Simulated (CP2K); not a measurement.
Consider fumaronitrile at its PBE geometry (Å).

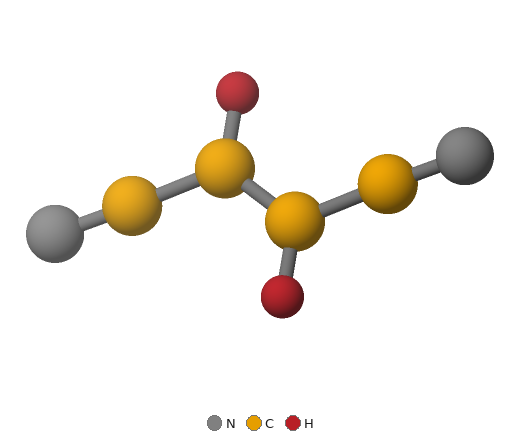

The molecule (nitrogen grey, carbon orange, hydrogen red).

```xyz
8

N     2.9665    0.5379   -0.1806
C     1.8667    0.2030    0.0299
C     0.5457   -0.2331    0.3262
C    -0.5457    0.2331   -0.3262
C    -1.8667   -0.2030   -0.0299
N    -2.9665   -0.5379    0.1806
H     0.4456   -0.9756    1.1197
H    -0.4456    0.9756   -1.1197
```

Method: CP2K XAS_TDP, all-electron GAPW, PBEh(45%), aug-cc-pVDZ, TDA, GW2X-corrected core level, no relativity.

Q: Predict the bright core excitations at the C K edge.

Leading lines: C2 288.10 eV and C3 286.79 eV. The leading line of an atom is its first one with 35 % of the strongest within 2.5 eV of its lowest line over the strength cut. Core ionisation energies at this level: C2 294.71 and C3 294.66 eV.

The first six lines of each atom with a strength over 0.0015:

```tsv
atom	energy (eV)	states	strength, one atom	above the computed threshold
C2 (bonded to C and N), 2 alike	288.10	1	0.0214	
	289.03	1	0.0538	
	291.61	1	0.0424	
	292.25	1	0.0018	
	293.73	1	0.0020	
	294.99	1	0.0028	yes
C3 (bonded to 2 C and H), 2 alike	286.79	1	0.0452	
	291.35	1	0.0058	
	292.27	1	0.0023	
	292.55	1	0.0127	
	293.06	1	0.0148	
	293.20	1	0.0046
```

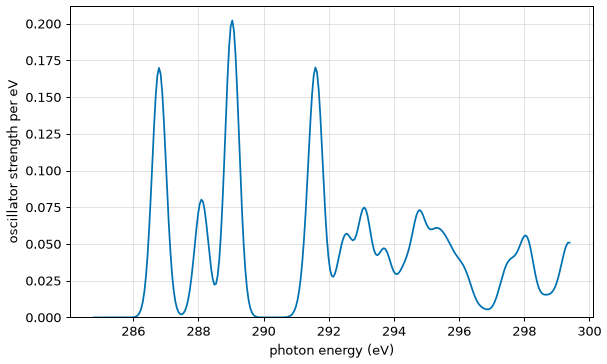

All atoms added, broadened by 0.5 eV.

Lines are vertical, at one geometry, with no vibrational structure. GW2X ionisation energies and lines can be off by 1 to 2 eV either way, and a good line position may hide errors that cancel. These values hold no scalar relativity, about 0.1 eV for C 1s. Rydberg lines, and the discretised continuum above threshold, depend on the basis and the box.

Measured cost: 22 s on 2 threads of Arm Neoverse V1, shared host (CP2K, core-level spectrum, PBEh(45%), all-electron, C4H2N2, 8 atoms, basis aug-cc-pVDZ).

[Banner, clock and machine lines of the logs are left out without a mark of their own.]

[Logs are printed without paths, hosts, clocks, repeated set-up lines and the standing remarks that a program may print on its own settings, such as how far it seeks lower states.]

[Hosts, paths, dates, database ids (printed as entryN), source tags and the programs' standing remarks are cut or masked in the printed files.]
